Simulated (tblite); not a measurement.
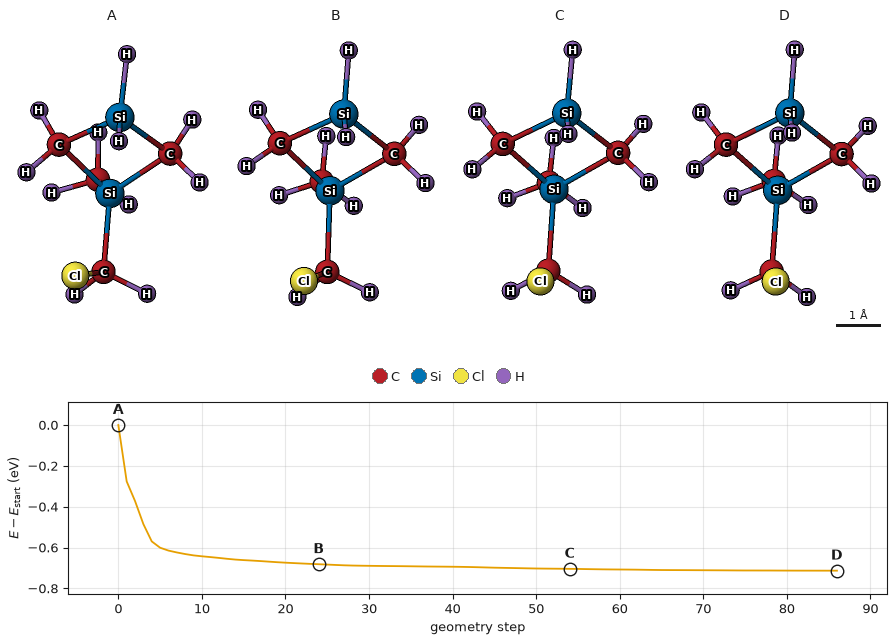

Frames of a relaxation of C₄H₁₁ClSi₂, marked on the history of the run. The picture is a ball-and-stick view, seen from a free direction.

The calculation used tblite 0.8.0, GFN2-xTB geometry optimisation, gas phase. 

Describe the path.

Answer. The atom that moves furthest after the best rigid fit is the Cl atom (0.67 Å). Largest moves by element: Cl 0.67 Å, H 0.57 Å, C 0.15 Å, Si 0.13 Å. Near-neighbour distances that change, for instance: C–Si 1.840 → 1.918 Å, C–Si 1.864 → 1.922 Å, C–H 1.126 → 1.087 Å, C–Si 1.863 → 1.900 Å. Bond angles that change, for instance: C–Si–C 107.6° → 117.9°, H–C–H 115.1° → 106.7°, H–C–H 113.8° → 106.7°. Among other motions, torsion angles change about C–Si by about 30°. The energy falls by 0.713 eV in 86 geometry steps. From step 0 to 24: an H atom moves most (0.26 Å), energy −0.681 eV. From step 24 to 54: an H atom moves most (0.33 Å), energy −0.023 eV. From step 54 to 86: the Cl atom moves most (0.26 Å), energy −0.009 eV.

```csv
step,"E − E(0), eV"
0,0.0000
1,-0.2760
2,-0.3722
3,-0.4851
4,-0.5697
5,-0.6005
6,-0.6146
7,-0.6237
8,-0.6315
9,-0.6380
10,-0.6425
14,-0.6585
18,-0.6687
22,-0.6778
26,-0.6849
30,-0.6891
34,-0.6909
38,-0.6929
42,-0.6950
46,-0.6991
50,-0.7023
54,-0.7040
58,-0.7064
62,-0.7080
66,-0.7100
70,-0.7107
74,-0.7117
78,-0.7121
82,-0.7127
86,-0.7129
```

Time and hardware: the GFN2-xTB geometry optimisation behind this (18 atoms in its input) needed 0.78 s (wall time) on one thread of Arm Neoverse V1, with a peak memory of 0.18 GiB. The host was shared with other jobs, which can slow a run.
